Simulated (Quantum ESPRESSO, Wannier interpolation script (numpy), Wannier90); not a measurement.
# FeCo: Hall response along the path from bcc to fcc, part 2 of 2

Aim: follow the Hall response of FeCo as the cell is stretched from bcc to fcc at fixed volume.

Quantum ESPRESSO and Wannier90; PBE, plane waves, spinors with spin–orbit coupling; Wannier interpolation.

So far. Step 6 (Interpolation on dense meshes): On the meshes from coarse to fine the spin Hall component z:xy at 300 K reads 0, -4 and -2 (hbar/e) S/cm. The value is small, and the last step changes it by about 1. Step 7 (Self-consistent run, Quantum ESPRESSO): The run ends ferromagnetic, in the typed pattern.

**9. Interpolation on dense meshes**

Level of this step: Wannier interpolation of PBE plane-wave DFT on spinors with spin-orbit coupling, PseudoDojo norm-conserving fully relativistic potentials; rigid bands, intrinsic parts; majority spin along the axis (Wannier interpolation script (numpy)).

The same sums are made on Wannier90's model.

berry.in

```
seed = w
model = wannier90
reduce_mesh = true
fermi_energy = 18.77598
temperature = 300
threads = 8
electrons = 17
moments = 0.000 0.000 2.864  -0.000 0.000 1.808
meshes = 35 35 35  75 75 75  110 110 110
outer_window = 9.41 70.18
frozen_window = 9.41 21.78
l_leaves_out = 2 5  # p shells of the metals
broadening = 0.05
plane = -0.0 -0.5 -0.5  0 1 0  0 0 1
plane_points = 61
node_window = 0.2
node_mesh = 14
```

The run is started by

```
$ python berry.py berry.in
```

The program printed:

```text
Wannier interpolation of Berry-phase quantities

 bands 74, functions 36, k-points 125 (5 5 5), neighbours 6
 states in the outer window: 66 to 73; frozen: 20 to 24
 subspace: Omega_I = 19.4270 A^2 [...]; least singular value of the projections 2.48e-01; [...]; share on the trial orbitals 0.9807
 total spread 35.6163 A^2
   n      centre (A)                     spread (A^2)
   1    0.0000    0.0000    0.0000     1.6422
   2    0.0000    0.0000    0.0000     1.6636
   3    0.0000    0.0000    0.0000     1.6031
   4    0.0000    0.0000    0.0000     1.6456
   5    0.0000    0.0000    0.0000     1.5465
   6    0.0000    0.0000    0.0000     1.5764
[...]
sums are averaged over 16 operations of the point group (8 with time reversal)
 Fermi level of the model for 17 electrons at 300 K: 18.7904 eV (+14 meV from the typed one)
 model ready after 11 s

 anomalous Hall conductivity at the Fermi level (S/cm)
   mesh            T = 0: yz          zx          xy    |  T: yz          zx          xy       seconds   points summed
   35   35   35          0.0         0.0      -452.9  |         0.0         0.0      -362.6      16.9     42875
   75   75   75          0.0         0.0      -422.7  |         0.0         0.0      -360.4      13.0     36000
  110  110  110          0.0         0.0      -400.5  |         0.0         0.0      -371.8      41.0    117000
 mesh 35 35 35: spin Hall z:xy x:yz y:zx     -25.0     654.0     475.2; orbital    1670.3    1662.8    1683.3; Nernst   0.000   0.000   0.706
 mesh 75 75 75: spin Hall z:xy x:yz y:zx     -28.0     624.7     424.8; orbital    1625.8    1665.6    1679.5; Nernst   0.000   0.000   0.660
 mesh 110 110 110: spin Hall z:xy x:yz y:zx     -25.5     632.1     445.7; orbital    1652.5    1677.6    1684.8; Nernst   0.000   0.000   0.801
 largest part removed by the averaging on the shifted mesh 35 35 35 (noise of model and mesh): ahc 1, shc 22, ohc 64

 at the Fermi level, T = 300 K: states below 17.000, density of states 1.302 /eV a cell
 anomalous Nernst conductivity yz zx xy (A/(m K)):     0.000     0.000     0.801
 plasma energies xx yy zz (eV):    6.350    6.350    6.172
 spin moment of the model (muB):    0.000    0.000    4.566
 orbital moment about the atoms (muB):   0.0000   0.0000   0.1454
 spin Hall conductivity ((hbar/e) S/cm); rows current, columns field
   x         0.0        0.0        0.0
             0.0        0.0      632.1
             0.0     -445.7        0.0
   y         0.0        0.0     -632.1
             0.0        0.0        0.0
           445.7        0.0        0.0
   z         0.0      -25.5        0.0
            25.5        0.0        0.0
             0.0        0.0        0.0
 orbital (atom-centred) Hall conductivity ((hbar/e) S/cm); rows current, columns field
   x         0.0        0.0        0.0
             0.0        0.0     1677.6
             0.0    -1684.8        0.0
   y         0.0        0.0    -1677.6
             0.0        0.0        0.0
          1684.8        0.0        0.0
   z         0.0     1652.5        0.0
         -1652.5        0.0        0.0
             0.0        0.0        0.0
[...]
curvature map on 61 x 61 points: largest |Omega| x y z (A^2)        0.0      133.1      258.1

 touching points of neighbouring bands within 0.2 eV: 33 found (10 s; the search isn't exhaustive)
    k (fractional)              lower band  E-EF (eV)  Chern number
  -0.0628   0.2980   0.0000       18       0.071 line or unresolved
   0.2980  -0.0628   0.0000       18       0.071 line or unresolved
  -0.5000   0.0000  -0.2664       19       0.148 line or unresolved
   0.0000  -0.5000  -0.2664       19       0.148 line or unresolved
   0.1057  -0.5000   0.2294       19       0.122 line or unresolved
  -0.5000   0.1057   0.2294       19       0.122 line or unresolved
  -0.1308   0.3770   0.0000       19       0.192 line or unresolved
   0.3770  -0.1308   0.0000       19       0.192 line or unresolved
   0.5000  -0.1057  -0.2294       19       0.122 line or unresolved
  -0.1057   0.5000  -0.2294       19       0.122 line or unresolved
   0.0000   0.0000  -0.3921       20       0.116 line or unresolved
  -0.0052  -0.5000   0.2663       19       0.147 line or unresolved
  -0.5000  -0.0052   0.2663       19       0.147 line or unresolved
   0.0000   0.0000   0.3921       20       0.116 line or unresolved
   0.0609  -0.2878   0.0000       18       0.118 line or unresolved
  -0.2878   0.0609   0.0000       18       0.118 line or unresolved
  -0.4776  -0.4769   0.0000       16      -0.077 line or unresolved
  -0.4069   0.0968   0.0000       19       0.080 line or unresolved
   0.0968  -0.4069   0.0000       19       0.080 line or unresolved
   0.0669   0.3080   0.0000       18       0.028 line or unresolved
   0.3080   0.0669   0.0000       18       0.028 line or unresolved
   0.0817   0.4563   0.0000       19      -0.014 line or unresolved
   0.4563   0.0817   0.0000       19      -0.014 line or unresolved
  -0.0686   0.4546   0.0000       19      -0.040 line or unresolved
   0.4546  -0.0686   0.0000       19      -0.040 line or unresolved
  -0.4681  -0.0581   0.0000       20      -0.073 line or unresolved
  -0.0581  -0.4681   0.0000       20      -0.073 line or unresolved
   0.0703  -0.3129   0.0000       18       0.011 line or unresolved
  -0.3129   0.0703   0.0000       18       0.011 line or unresolved
  -0.4129  -0.0915   0.0000       19       0.060 line or unresolved
  -0.0915  -0.4129   0.0000       19       0.060 line or unresolved
   0.0584  -0.4661   0.0000       20      -0.070 line or unresolved
  -0.4661   0.0584   0.0000       20      -0.070 line or unresolved

 done after 99 s
```

The job ended after 100 s (8 threads of Arm Neoverse V2, shared host; peak memory 0.6 GiB; 11 min of CPU time).

The model follows the run's bands within 1.5 eV of the Fermi energy to 12 meV r.m.s. and 82 meV at worst, inside the 50 and 400 meV that were set as limits.

On the meshes from coarse to fine the Hall conductivity along the spin axis at 300 K reads -363, -360 and -372 S/cm. The last step changes it by about 3 %.

On the meshes from coarse to fine the spin Hall component z:xy at 300 K reads -25, -28 and -26 (hbar/e) S/cm. The value is small, and the last step changes it by about 2.

**10. The other members**

The remaining members follow the same steps, on meshes that follow the cell. Their meshes and the values on the three meshes of the zone sum are listed; a run whose values don't stand shows the reason.

```csv
run,SCF mesh,Wannier mesh,finest sum,net moment (μB),"Hall value where the run is magnetic, else spin Hall, on the three meshes"
c/a = 1.118,8×8×7,5×5×5,110×110×110,4.48,"2, -155, -40"
c/a = 1.178,8×8×7,5×5×4,120×120×96,4.35,"-57, -92, -197"
c/a = 1.237,8×8×7,5×5×4,120×120×96,4.29,"-361, -353, -347"
c/a = 1.296,8×8×6,5×5×4,120×120×96,4.32,"-309, -227, -269"
c/a = 1.355,8×8×6,5×5×4,120×120×96,4.31,"-871, -975, -938"
c/a = 1.414,8×8×6,5×5×4,120×120×96,4.32,"-763, -754, -827"
```

**11. The runs together**

```csv
run,Hall conductivity along the spin axis (S/cm),spin Hall conductivity ((hbar/e) S/cm),"miss along the path near the Fermi energy, r.m.s. (eV)"
c/a = 1.000,-270,-2,0.0079
c/a = 1.059,-372,-26,0.0125
c/a = 1.118,-40,24,0.0122
c/a = 1.178,-197,108,0.0134
c/a = 1.237,-347,91,0.0127
c/a = 1.296,-269,76,0.0179
c/a = 1.355,-938,-89,0.0154
c/a = 1.414,-827,-162,0.0143
```

The runs together. Anomalous Hall conductivity against shift of the Fermi energy, zero at the neutral filling:

| shift of the Fermi energy (eV) | c/a = 1.000 (S/cm) | c/a = 1.059 (S/cm) | c/a = 1.118 (S/cm) | c/a = 1.178 (S/cm) | c/a = 1.237 (S/cm) | c/a = 1.296 (S/cm) |
| --- | --- | --- | --- | --- | --- | --- |
| -1.5 | 703 | 457 | 140 | -1011 | -958 | -753 |
| -1.0 | -219 | -615 | -908 | -1352 | -1744 | -1075 |
| -0.5 | -132 | 8 | 32.2 | -242 | -924 | -1435 |
| 0.0 | -270 | -372 | -39.9 | -197 | -346 | -269 |
| 0.5 | -714 | -217 | -162 | -238 | -317 | -300 |
| 1.0 | 210 | 1058 | 727 | 610 | 292 | -133 |
| 1.5 | 71.9 | 292 | 447 | 482 | 787 | 526 |

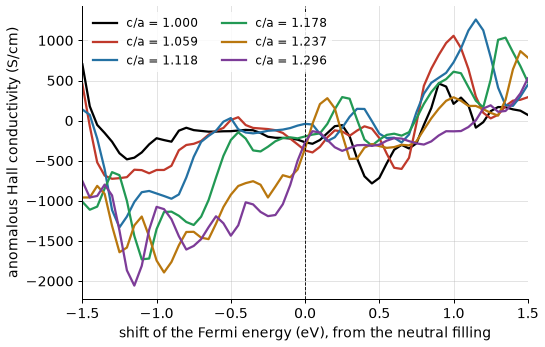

Anomalous Hall conductivity against shift of the Fermi energy.

**12. What came out**

```
Hall conductivity along the spin axis, c/a = 1.000 : -270 S/cm
Hall conductivity along the spin axis, c/a = 1.059 : -372 S/cm
Hall conductivity along the spin axis, c/a = 1.118 : -40 S/cm, in doubt
Hall conductivity along the spin axis, c/a = 1.178 : -197 S/cm, in doubt
Hall conductivity along the spin axis, c/a = 1.237 : -347 S/cm
Hall conductivity along the spin axis, c/a = 1.296 : -269 S/cm, in doubt
Hall conductivity along the spin axis, c/a = 1.355 : -938 S/cm
Hall conductivity along the spin axis, c/a = 1.414 : -827 S/cm
```

What this shows: Along the series the Hall conductivity along the spin axis reads -270, -372, -40?, -197?, -347, -269?, -938 and -827 S/cm (? marks a value in doubt); its largest size is found for c/a = 1.355. The cells are built from the volumes of the elements and weren't relaxed. In doubt for c/a = 1.000: the spin Hall value (on the coarsest mesh the averaging over the point group removed a part that isn't small against it). In doubt for c/a = 1.059: the spin Hall value (on the coarsest mesh the averaging over the point group removed a part that isn't small against it). In doubt for c/a = 1.118: the Hall value (not converged in the mesh) and the spin Hall value (on the coarsest mesh the averaging over the point group removed a part that isn't small against it). In doubt for c/a = 1.178: the Hall value (not converged in the mesh) and the spin Hall value (not converged in the mesh). In doubt for c/a = 1.296: the Hall value (not converged in the mesh). The net moments of the self-consistent runs, an atom, are 2.27 μB (c/a = 1.000), 2.28 μB (c/a = 1.059), 2.24 μB (c/a = 1.118), 2.17 μB (c/a = 1.178), 2.15 μB (c/a = 1.237), 2.16 μB (c/a = 1.296), 2.15 μB (c/a = 1.355) and 2.16 μB (c/a = 1.414). Only the intrinsic part is computed; wherever there are carriers, scattering adds side-jump and skew parts of either sign. The typed magnetic state was kept; it was not shown to be the lowest, and a real sample may order otherwise. The atoms were not relaxed.

[Logs and program files are shortened in this print: banners, set-up blocks, solver, clock and traceback lines can be left out without a mark of their own.]

[Logs are printed without paths, hosts, clocks, repeated set-up lines and the standing remarks that a program may print on its own settings, such as how far it seeks lower states.]

[Hosts, paths, dates, database ids (printed as entryN), source tags and the programs' standing remarks are cut or masked in the printed files.]

[Where a cell is said to come from a database of computed structures, the database is the Materials Project.]

[Lattice constants of own cells that a recipe calls measured were typed without a cited source.]

[This study's Quantum ESPRESSO runs used version 7.5.]
